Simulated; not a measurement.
# 1T-GeBr2 under 1T-SnO2, AB: gap against applied field, fitted and tested on a withheld row

System: 1T-GeBr2 under 1T-SnO2, AB, 2 Br, 1 Ge, 2 O and 1 Sn in the cell. Cell as run: a = 3.439, b = 3.439, c = 26.468 Å, angles 90.0, 90.0, 120.0°, 6 atoms. From the study “Stack of 1T-GeBr2 under 1T-SnO2, shifted by a third of the diagonal in a perpendicular field”.

Method: plane-wave DFT, PBE-D3(BJ), built-in PAW; response to a field along the normal, atoms held. The program's warnings: vacuum below Fermi and xc potential rough in thin density. Semilocal functionals give gaps that are too small, and excitons are not included. Spin-orbit coupling is left out, which matters for the bands of elements this heavy.

The smaller of the gaps on the path and on the k-mesh, counted as 0 under 0.03 eV.

Results; the value marked ? is withheld:

```csv
applied field (V/Å),gap (eV)
-0.3,0.2701
-0.1,0.3393
0,?
0.1,0.4257
0.5,0.6612
```

Q: What gap should the row at applied field = 0 V/Å hold? Fit a suitable law to the other rows.

**Law.** A field shifts band edges to first order where they sit on different layers and to second order through mixing, so the gap is fitted as a parabola in the field. In symbols, E_g = c0 + c1 F + c2 F², with gap in eV.

**Fit.** Least squares on 4 rows gives c0 = 0.379934, c1 = 0.439064 and c2 = 0.246534.

| applied field (V/Å) | computed | fit | computed − fit |
| --- | --- | --- | --- |
| -0.3 | 0.2701 | 0.27040 | -0.00030 |
| -0.1 | 0.3393 | 0.33849 | 0.00081 |
| 0.1 | 0.4257 | 0.42631 | -0.00061 |
| 0.5 | 0.6612 | 0.66110 | 0.00010 |

The linear term is 0.439 eV per V/Å and the quadratic one 0.247 eV per (V/Å)².

**Prediction.** At applied field = 0 V/Å the law predicts 0.37993 eV. The computed value is 0.3801 eV, 0.00017 above the prediction (under 0.1 % of it). The row lies between fitted rows, so this is an interpolation.

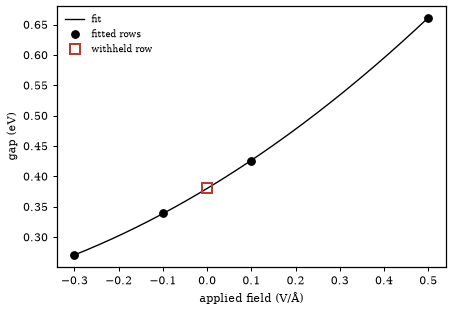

The rows, the fitted law and the withheld row.

Measured cost of this study's runs, whether or not they are used above (PBE-D3(BJ), SnGeBr2O2, 6 atoms, k-mesh 18×18×1, cutoff 420 eV), all on 4 threads of Arm Neoverse V1, shared host:

| run | runs | wall time |
| --- | --- | --- |
| SCF, bands and DOS | 2 | 29 to 31 s each |
| SCF and bands | 3 | 21 to 24 s each |

[Logs are printed without paths, hosts, clocks, repeated set-up lines and the standing remarks that a program may print on its own settings, such as how far it seeks lower states.]

[Hosts, paths, dates, database ids (printed as entryN), source tags and the programs' standing remarks are cut or masked in the printed files.]

[Maps of the electrostatic potential energy from the program leave out the sawtooth potential of an applied field or a dipole correction, so their vacuum need not be flat; planar profiles and work functions include it.]
